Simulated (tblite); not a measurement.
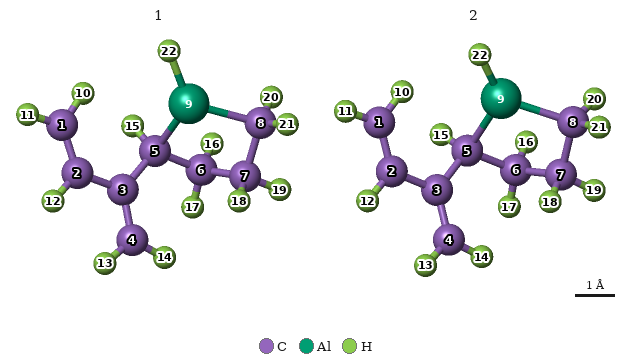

Two geometries of C8H13Al, drawn at one scale. One is the start of a relaxation, the other its converged end. The picture is a ball-and-stick view, seen at a tilt.

These are results of GFN2-xTB geometry optimisation, gas phase in tblite, not measurements. 

**Which of the two is the end point?**

Structure 2 is the relaxed one. H15 moves most after the best rigid fit: 0.35 Å. Largest moves by element: H 0.35 Å, Al 0.25 Å, C 0.12 Å. Near-neighbour distances that change, for instance: C6–C7 1.483 → 1.538 Å, C5–C6 1.493 → 1.539 Å, Al9–H22 1.578 → 1.539 Å, C7–H19 1.122 → 1.094 Å. Among the angles between lasting bonds that change: Al9–C5–H15 104.5° → 115.1°, H20–C8–H21 115.7° → 105.4°, C6–C7–H18 117.2° → 108.5°. After 73 geometry steps the energy has fallen by 13.9 kcal/mol. Cost: 0.68 s on 1 thread of Arm Neoverse V1, with other jobs on the host.
